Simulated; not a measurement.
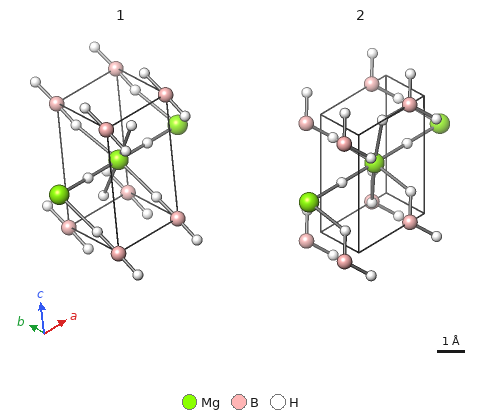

Two geometries of solid MgBH5 (built on the AlCrF5-71 type type), drawn at one scale. One is the start of a relaxation, the other its converged end. A ball-and-stick model of the cell of the calculation, reduced to other axes, seen slightly off an axis. Lengths and directions refer to the drawn axes.

Theory: DFT, PBEsol, plane waves, PAW. (plane-wave cutoff 420 eV; k-point mesh 6 × 6 × 6; occupations fermi dirac; smearing width 0.05 eV; no spin polarisation; cell and atoms relaxed; force threshold 0.01 eV/Å; at most 120 steps)

**Which geometry has the lower energy?**

Structure 2 is the relaxed one. Case: shaken. The atom that moves furthest relative to the cell is the B atom (0.76 Å along −a). By element the largest moves are B 0.76 Å, H 0.53 Å, Mg 0.10 Å. The volume changes by −4.2 %, with a 3.213 → 3.580 Å (+11.4 %), b 4.646 → 4.433 Å (−4.6 %), c 4.691 → 4.434 Å (−5.5 %), α 76.0° → 80.6°, β 70.4° → 66.2°, γ 70.6° → 66.2°. Near-neighbour distances that change, for instance: B–H 1.814 → 1.232 Å, B–H 1.763 → 1.232 Å, H–Mg 1.587 → 1.790 Å, H–Mg 1.626 → 1.790 Å. New near contacts form, among them: B–H (1.76 → 1.23 Å), B–H (1.81 → 1.23 Å). Among the angles between lasting bonds that change: H–B–H 177.3° → 105.0°, Mg–H–B 178.3° → 131.2°, H–Mg–H 178.6° → 172.0°. The space group (tolerance 0.01 Å) goes from P1 (No. 1) to I-4 (No. 82). Over 16 accepted moves (19 points after the start) the energy falls by 492 meV per atom. Largest force component: 1.3 eV/Å at the start, 0.0021 eV/Å at the end. The pressure goes from 1.26 to 0.00 GPa. The line search rejected the trial step at point 12 of the run, counted from 0. At 2 points the geometry stayed and the basis and grid were re-selected for the new cell (energy shift of 0.9 meV per atom at most each time). Cost: 22 s on 4 threads of Intel(R) Xeon(R) 6975P-C (Granite Rapids), on a shared host, peak memory 0.51 GiB.
